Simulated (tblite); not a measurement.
**Geometry relaxation, with input and output: C$_{4}$H$_{13}$BN$_{2}$Si**

- system: C$_{4}$H$_{13}$BN$_{2}$Si
- method: GFN2-xTB geometry optimisation, gas phase (tblite 0.8.0)

It belongs to a series of runs on one base structure; here: H on C replaced by BH2.

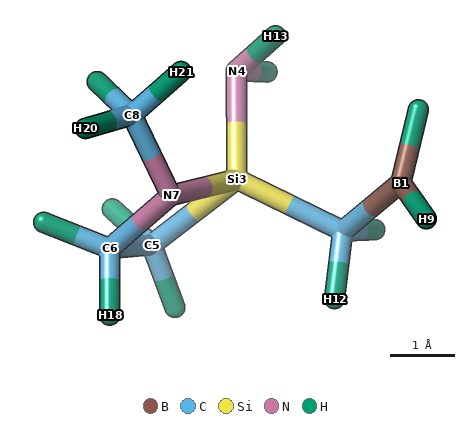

*The starting structure (stick view, seen at a tilt; atoms are numbered from 1 in the order of the input).*

Input
```
{"job": {"kind": "relax", "xc": "GFN2-xTB", "basis": "xTB"}, "charge": 0, "multiplicity": 1}
B      2.614800    -0.070500     1.182700
C      1.985200    -0.583800    -0.192400
Si     0.300600     0.143200    -0.429000
N      0.233500     1.937200    -0.610100
C     -0.780400    -0.739700    -1.616800
C     -1.662300    -1.175200    -0.442200
N     -0.941400    -0.516900     0.678500
C     -1.739800     0.561400     1.279400
H      2.891000    -0.837800     2.038500
H      2.799800     1.084800     1.349900
H      2.645200    -0.292200    -1.026000
H      1.904100    -1.697600    -0.152400
H      0.662900     2.331900     0.269600
H      0.867600     2.174200    -1.400700
H     -0.266100    -1.580500    -2.113800
H     -1.308200    -0.045800    -2.303600
H     -2.710200    -0.830300    -0.561100
H     -1.629200    -2.284000    -0.311700
H     -2.177200     1.242700     0.513200
H     -2.575100     0.114500     1.864600
H     -1.123900     1.153800     1.982600
```

The first line tells a small driver script what to run in tblite; the rest is the geometry in Å.

Launched with:
```bash
OMP_NUM_THREADS=1 python <driver script> task.json out
```

What the program printed
```
step      E/eV     max force
  0    -652.09023    2.294
  1    -652.36155    1.008
  2    -652.46073    0.615
  3    -652.50648    0.747
  4    -652.55478    0.450
  5    -652.58210    0.423
  6    -652.60790    0.445
  7    -652.62943    0.479
  8    -652.64605    0.279
  9    -652.65787    0.337
 10    -652.66881    0.313
 11    -652.67913    0.291
 12    -652.68934    0.258
 13    -652.69908    0.226
 14    -652.70737    0.208
 15    -652.71496    0.203
 16    -652.72331    0.239
 17    -652.73145    0.190
 18    -652.73838    0.180
 19    -652.74449    0.179
 20    -652.75114    0.196
 21    -652.75930    0.234
 22    -652.76879    0.211
 23    -652.77828    0.207
 24    -652.78815    0.246
 25    -652.80067    0.298
 26    -652.81664    0.285
 27    -652.83467    0.331
 28    -652.85109    0.301
 29    -652.86088    0.365
 30    -652.87596    0.350
 31    -652.88785    0.250
 32    -652.90303    0.204
 33    -652.90778    0.181
 34    -652.91435    0.161
 35    -652.91856    0.146
 36    -652.92107    0.209
 37    -652.92365    0.113
 38    -652.92804    0.127
 39    -652.93033    0.128
 40    -652.93479    0.133
 41    -652.93816    0.120
 42    -652.94146    0.120
 43    -652.94428    0.119
 44    -652.94748    0.136
 45    -652.95118    0.146
 46    -652.95553    0.166
 47    -652.95903    0.451
 48    -652.96549    0.228
 49    -652.97286    0.207
 50    -652.97930    0.267
 51    -652.98527    0.210
 52    -652.99209    0.174
 53    -652.99649    0.149
 54    -652.99905    0.156
 55    -653.00106    0.123
 56    -653.00331    0.114
 57    -653.00533    0.073
 58    -653.00613    0.063
 59    -653.00685    0.056
 60    -653.00736    0.064
 61    -653.00789    0.070
 62    -653.00854    0.072
 63    -653.00950    0.075
 64    -653.01097    0.097
 65    -653.01285    0.105
 66    -653.01498    0.097
 67    -653.01652    0.199
 68    -653.01865    0.112
 69    -653.02088    0.117
 70    -653.02585    0.209
 71    -653.02814    0.244
 72    -653.03155    0.143
 73    -653.03426    0.154
 74    -653.03594    0.102
 75    -653.03852    0.209
 76    -653.04155    0.205
 77    -653.04424    0.191
 78    -653.04690    0.195
 79    -653.04901    0.161
 80    -653.04534    0.660
 81    -653.05585    0.199
 82    -653.05923    0.147
 83    -653.05872    0.763
 84    -653.06569    0.101
 85    -653.06764    0.101
 86    -653.06707    0.650
 87    -653.07188    0.148
 88    -653.07354    0.145
 89    -653.07764    0.331
 90    -653.08002    0.147
 91    -653.08156    0.131
 92    -653.08414    0.152
 93    -653.08548    0.102
 94    -653.08725    0.138
 95    -653.08880    0.127
 96    -653.09011    0.125
 97    -653.09136    0.135
 98    -653.09233    0.086
 99    -653.09323    0.066
100    -653.09431    0.071
101    -653.09522    0.063
102    -653.09576    0.052
103    -653.09641    0.052
104    -653.09692    0.058
105    -653.09727    0.054
106    -653.09752    0.046
107    -653.09774    0.054
108    -653.09794    0.039
109    -653.09810    0.033
110    -653.09821    0.017
111    -653.09827    0.018
112    -653.09833    0.032
113    -653.09839    0.029
114    -653.09846    0.033
115    -653.09855    0.022
116    -653.09866    0.019
117    -653.09878    0.024
118    -653.09892    0.026
119    -653.09908    0.028
120    -653.09923    0.023
121    -653.09934    0.016
122    -653.09940    0.020
123    -653.09944    0.018
124    -653.09949    0.017
125    -653.09953    0.018
126    -653.09958    0.017
127    -653.09961    0.013
128    -653.09965    0.015
129    -653.09969    0.015
130    -653.09972    0.017
131    -653.09977    0.017
132    -653.09981    0.016
133    -653.09986    0.018
134    -653.09989    0.019
135    -653.09992    0.017
136    -653.09994    0.010
```

Trajectory as extended XYZ (Å, eV, eV/Å), 5 of the 137 frames kept, from step=0 to step=136
```
21
Properties=species:S:1:pos:R:3:forces:R:3 step=0 energy=-652.09023
B     2.6148   -0.0705    1.1827   -0.2340  -0.2080  -0.4460
C     1.9852   -0.5838   -0.1924    1.7380  -0.9350   1.1700
Si    0.3006    0.1432   -0.4290   -0.2350   1.7920   0.9300
N     0.2335    1.9372   -0.6101    1.5840  -0.7880   0.6320
C    -0.7804   -0.7397   -1.6168   -0.6900  -0.5040  -1.4700
C    -1.6623   -1.1752   -0.4422   -0.0710  -0.4990  -0.1490
N    -0.9414   -0.5169    0.6785   -0.4690   1.2700  -0.2980
C    -1.7398    0.5614    1.2794   -0.4330  -0.3410   0.5580
H     2.8910   -0.8378    2.0385   -0.1310   0.2750  -0.2030
H     2.7998    1.0848    1.3499    0.0310  -0.2670  -0.0970
H     2.6452   -0.2922   -1.0260   -0.4550  -0.1720   0.2650
H     1.9041   -1.6976   -0.1524    0.1650   0.8500  -0.3290
H     0.6629    2.3319    0.2696   -0.6400  -0.2280  -1.3840
H     0.8676    2.1742   -1.4007   -0.6680   0.1580   0.8390
H    -0.2661   -1.5805   -2.1138   -0.6980   0.4990  -0.2000
H    -1.3082   -0.0458   -2.3036    0.3560  -0.9030   0.1390
H    -2.7102   -0.8303   -0.5611    0.5840  -0.2720   0.2630
H    -1.6292   -2.2840   -0.3117   -0.2140   0.7730   0.0850
H    -2.1772    1.2427    0.5132    0.2940  -0.3510   0.4910
H    -2.5751    0.1145    1.8646    0.4200   0.2130  -0.3290
H    -1.1239    1.1538    1.9826   -0.2340  -0.3640  -0.4700
21
Properties=species:S:1:pos:R:3:forces:R:3 step=34 energy=-652.91435
B     2.5454   -0.0023    1.2116    0.0200  -0.0580  -0.0500
C     2.0491   -0.5507   -0.1387    0.0060  -0.0540   0.0150
Si    0.3375    0.2498   -0.5226   -0.0350  -0.0290  -0.0160
N     0.4823    1.9374   -0.9176    0.0570  -0.0470   0.0120
C    -0.7133   -0.8280   -1.6977   -0.1500  -0.0590  -0.0070
C    -1.7333   -0.9674   -0.5621   -0.0070   0.0400   0.0260
N    -1.0424   -0.1529    0.4297    0.0440  -0.0310  -0.0360
C    -1.7657    0.3549    1.5571    0.0280  -0.0030   0.0760
H     2.2054   -0.5396    2.1949    0.0290   0.0670   0.0460
H     3.2435    0.9390    1.2739   -0.0870   0.0280  -0.0140
H     2.6586   -0.3059   -1.0075    0.0760   0.0420   0.0780
H     1.9060   -1.6278   -0.1326   -0.0560  -0.0230   0.0100
H     0.4993    2.5702   -0.1325   -0.0610   0.0330   0.0060
H     1.2329    2.1907   -1.5427   -0.0180   0.0120  -0.0160
H    -0.3071   -1.7767   -2.0306    0.0400  -0.0040   0.0150
H    -1.1343   -0.3209   -2.5570    0.0200   0.0440  -0.0320
H    -2.7174   -0.5513   -0.8074    0.0450  -0.0310  -0.0060
H    -1.8649   -1.9994   -0.2078   -0.0160   0.1280  -0.0450
H    -2.5022    1.1089    1.2541   -0.0640   0.0120  -0.0340
H    -2.2986   -0.4546    2.0618   -0.0040  -0.0630   0.0010
H    -1.0900    0.8160    2.2731    0.1320  -0.0050  -0.0270
21
Properties=species:S:1:pos:R:3:forces:R:3 step=68 energy=-653.01865
B     2.3708    0.1378    1.2685   -0.0420  -0.0210  -0.0350
C     2.0326   -0.6203   -0.0293    0.0150   0.0160  -0.0210
Si    0.3777    0.1764   -0.6094   -0.0160  -0.0020   0.0770
N     0.6362    1.8319   -1.0333    0.0120  -0.0090  -0.0820
C    -0.7788   -0.8201   -1.7689    0.0320  -0.0010  -0.0520
C    -1.8403   -0.7761   -0.6662    0.0130  -0.0120  -0.0660
N    -1.0402   -0.0813    0.3245   -0.0810   0.0110   0.0500
C    -1.5320    0.1695    1.6446    0.0310  -0.0070   0.0110
H     2.0243   -0.2837    2.3045    0.0140   0.0050   0.0120
H     2.9204    1.1744    1.2345   -0.0080  -0.0480  -0.0370
H     2.7303   -0.4604   -0.8493   -0.0120  -0.0210   0.0450
H     1.8774   -1.6912    0.0905    0.0080   0.0780  -0.0270
H     0.1149    2.5592   -0.5755   -0.0200   0.0200  -0.0290
H     1.5272    2.1676   -1.3599   -0.0300  -0.0430   0.0990
H    -0.4700   -1.8268   -2.0293   -0.0490  -0.0170   0.0140
H    -1.0846   -0.3125   -2.6757   -0.0110   0.0080  -0.0100
H    -2.7303   -0.1984   -0.9453    0.0380   0.0130  -0.0020
H    -2.1771   -1.7624   -0.3225    0.0940   0.0440   0.0180
H    -2.4028    0.8375    1.6395   -0.0140  -0.0410  -0.0620
H    -1.8195   -0.7700    2.1296   -0.0450   0.0130   0.0370
H    -0.7453    0.6386    2.2278    0.0680   0.0130   0.0590
21
Properties=species:S:1:pos:R:3:forces:R:3 step=102 energy=-653.09576
B     2.3623    0.1557    1.2306    0.0040   0.0030   0.0070
C     2.0374   -0.6249   -0.0504   -0.0300   0.0070   0.0080
Si    0.3742    0.1753   -0.5849   -0.0040  -0.0130   0.0010
N     0.7725    1.7791   -1.0791    0.0010  -0.0180   0.0050
C    -0.8064   -0.7613   -1.7619    0.0110   0.0010  -0.0020
C    -1.8441   -0.7717   -0.6381   -0.0020   0.0100  -0.0190
N    -1.0266   -0.1270    0.3760   -0.0040  -0.0200   0.0010
C    -1.5288    0.1307    1.6944   -0.0120   0.0070  -0.0060
H     2.0241   -0.2476    2.2767    0.0060   0.0210   0.0030
H     2.9031    1.1953    1.1688    0.0100  -0.0220   0.0070
H     2.7296   -0.4840   -0.8753   -0.0380   0.0360   0.0020
H     1.8710   -1.6896    0.0830   -0.0060  -0.0040   0.0040
H     0.0778    2.4428   -1.3784   -0.0320  -0.0300  -0.0140
H     1.5699    2.2424   -0.6807    0.0370   0.0030   0.0020
H    -0.5074   -1.7562   -2.0719   -0.0170   0.0020  -0.0050
H    -1.1298   -0.2144   -2.6397    0.0060   0.0090   0.0170
H    -2.7398   -0.1837   -0.8714    0.0100   0.0140   0.0070
H    -2.1654   -1.7747   -0.3374    0.0320   0.0120   0.0230
H    -2.3827    0.8195    1.6643    0.0040   0.0020  -0.0020
H    -1.8601   -0.7945    2.1796    0.0160  -0.0160  -0.0290
H    -0.7398    0.5781    2.2953    0.0070  -0.0060  -0.0130
21
Properties=species:S:1:pos:R:3:forces:R:3 step=136 energy=-653.09994
B     2.3641    0.1760    1.2561    0.0000   0.0040   0.0020
C     2.0224   -0.6163   -0.0145    0.0060  -0.0030   0.0000
Si    0.3721    0.1714   -0.5886   -0.0010  -0.0060   0.0010
N     0.7835    1.7583   -1.1214   -0.0060   0.0080   0.0000
C    -0.8212   -0.7402   -1.7719    0.0000  -0.0020   0.0010
C    -1.8546   -0.7509   -0.6443    0.0010  -0.0010  -0.0050
N    -1.0295   -0.1202    0.3713   -0.0040  -0.0040   0.0040
C    -1.5134    0.0956    1.7029   -0.0020   0.0010  -0.0020
H     2.0239   -0.2024    2.3106   -0.0030   0.0040   0.0010
H     2.9333    1.1987    1.1792   -0.0020   0.0010  -0.0030
H     2.7171   -0.4850   -0.8382    0.0020  -0.0020  -0.0050
H     1.8536   -1.6784    0.1341   -0.0010  -0.0080   0.0000
H     0.0903    2.4007   -1.4679    0.0050  -0.0030   0.0000
H     1.5723    2.2412   -0.7278    0.0000   0.0010  -0.0010
H    -0.5446   -1.7354   -2.1001    0.0050   0.0060  -0.0020
H    -1.1371   -0.1716   -2.6384   -0.0030   0.0000   0.0080
H    -2.7486   -0.1566   -0.8667    0.0050   0.0010  -0.0020
H    -2.1749   -1.7549   -0.3465    0.0020   0.0050   0.0070
H    -2.3735    0.7768    1.7055   -0.0030  -0.0020   0.0060
H    -1.8257   -0.8493    2.1624   -0.0040   0.0030  -0.0060
H    -0.7185    0.5322    2.3037    0.0040  -0.0030  -0.0040
```

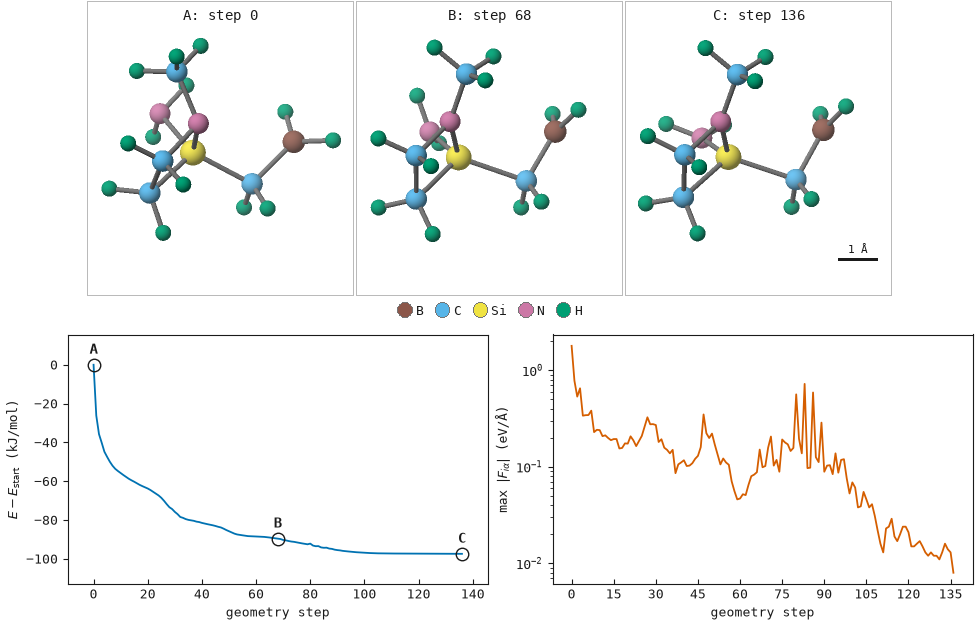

*Frames of the relaxation (ball-and-stick view, seen at a tilt) above the curves, on which the letters mark them (steps are counted from 0).*

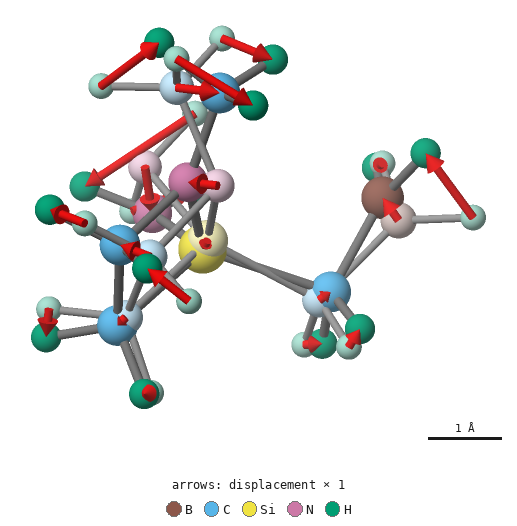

*Start (faint) and end (solid) with the displacements as red arrows, at true length (ball-and-stick view, seen at a tilt). The two geometries are laid on each other by the best rigid fit.*

The atom that moves furthest after the best rigid fit is H13 (1.84 Å). Largest moves by element: H 1.84 Å, N 0.76 Å, C 0.67 Å, B 0.38 Å, Si 0.18 Å. Among the contacts that change: Si3–N4 1.804 → 1.724 Å, Si3–C5 1.833 → 1.912 Å, C2–Si3 1.850 → 1.917 Å, Si3–N7 1.790 → 1.724 Å. Among the angles that change: Si3–N7–C8 111.1° → 140.0°, Si3–N4–H13 105.8° → 122.0°, Si3–N4–H14 106.3° → 120.6°. After 136 geometry steps the energy has fallen by 97.4 kJ/mol. The largest force component goes from 1.8 to 0.008 eV/Å. (Atoms are counted from 1 in the order of the input.)

Results in brief

| quantity | value |
| --- | --- |
| outcome | converged |
| total energy | −653.0999 eV |
| hardware | 1 CPU thread, shared host |
| wall time | 1.9 s |
| peak memory | 0.18 GiB |

Hardware: one thread of Arm Neoverse N1. The machine was shared with other jobs.
